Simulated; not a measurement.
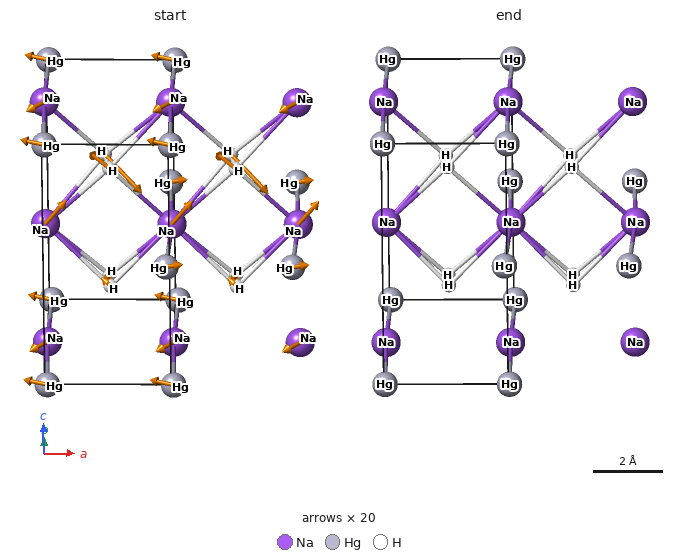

The structure of solid NaHgH2 (a generated structure, set up in P1) (coarse preliminary run) before (left) and after (right) a relaxation, at one scale. The orange arrows give the displacements (the part carried along by the change of the cell is left out), magnified 20 times.

A ball-and-stick model of the cell of the calculation, repeated 2 × 1 × 1 with one cell outlined, seen from a free direction.

Method: DFT PBE, scalar-relativistic, plane waves, PAW.

Input file:
```yaml
crystal:
  lattice:
    - [-0.0237268608, 3.6885786777, 0.0246838396]
    - [0.1126589309, 0.0409307228, 6.2031321048]
    - [7.522316835, -0.0474537216, 0.1358810589]
  atoms:
    - { symbol: Na, position: [0.0038572741, 0.5027182887, -0.0013871154] }
    - { symbol: Na, position: [0.0014951889, 0.4962460425, 0.4933167492] }
    - { symbol: Hg, position: [0.0207523452, -0.005210264, -7.86912e-05] }
    - { symbol: Hg, position: [-0.027084385, -0.0008389853, 0.490740028] }
    - { symbol: H, position: [0.5126700748, 0.4355965915, 0.2563066169] }
    - { symbol: H, position: [0.5143977676, 0.4338451978, 0.7472551657] }
    - { symbol: H, position: [0.5005575197, 0.5608369297, 0.2581476752] }
    - { symbol: H, position: [0.4733542148, 0.576806199, 0.7556995717] }
basis:
  ecutwfc: 420
kpoints:
  mp_grid: { grid: [6, 4, 4] }
hamiltonian:
  xc: pbe
scf:
  occupations: { method: gaussian, width: 0.2 }
  lower_state_search: "off"
output:
  forces: true
  stress: true
  eigenvalues: true
relax:
  adjacent_minimum: "off"
  f_tol: 0.025
  max_steps: 60
  cell: { stress_tol: 0.25 }
```

Command:
```bash
dft run input.yaml --threads 1 --pin off --max-ram 2048MiB --backend cpu --events-out ev --progress --plain --runs-dir out
```

Q: Summarise the run.

A: The run was cut off at its time limit before the relaxation converged, so the last structure is only a point on the way. The atom that moves furthest relative to the cell is H8 (0.083 Å roughly along [2 −1 −1]). By element the largest moves are H 0.083 Å, Na 0.048 Å, Hg 0.038 Å. Cell: a 3.689 → 3.633 Å (−1.5 %), b 6.204 → 6.145 Å (−0.9 %), c 7.524 → 7.542 Å (+0.2 %), α 87.9° → 87.7°, β 90.7° → 90.4°, γ 89.2° → 88.6°. Volume −2.2 %. Some distances before and after: H6–H8 0.902 → 0.780 Å, Na2–H6 2.686 → 2.599 Å, Na1–Hg3 3.151 → 3.083 Å, Na1–H8 2.567 → 2.628 Å. The space group stays P1 (No. 1). Over 2 geometry steps the energy falls by 22.6 meV per atom. The largest force component goes from 2 to 0.13 eV/Å. The pressure goes from −1.01 to −0.10 GPa. The run took 2.3 min on 1 thread of AMD EPYC 7R43 64-Core Processor (Zen 3), on a shared host, peak memory 0.57 GiB.
